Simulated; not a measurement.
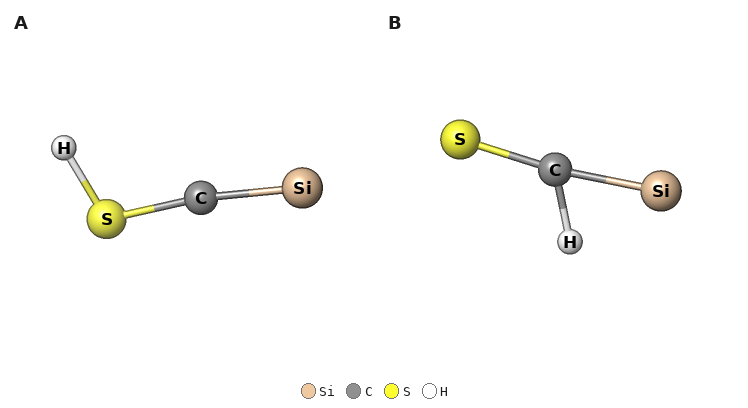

2 stationary structures of one formula. The species is neutral and a spin doublet. Geometries: PBE-D4/def2-SVP. Electronic energies: PBE-D4/def2-SVP, without zero-point energy. No frequency run is at hand to confirm each as a minimum.

**Which is lowest in energy, and by how much?**

B is lowest; A lies 10.0 kcal/mol above it.

Cost: of two timed runs behind this (inputs of 4 atoms), the shorter took 18 s of wall time and the longer 19 s, on 2 threads of Intel Xeon Platinum 8175M. The hosts were shared, and the program was a development build.
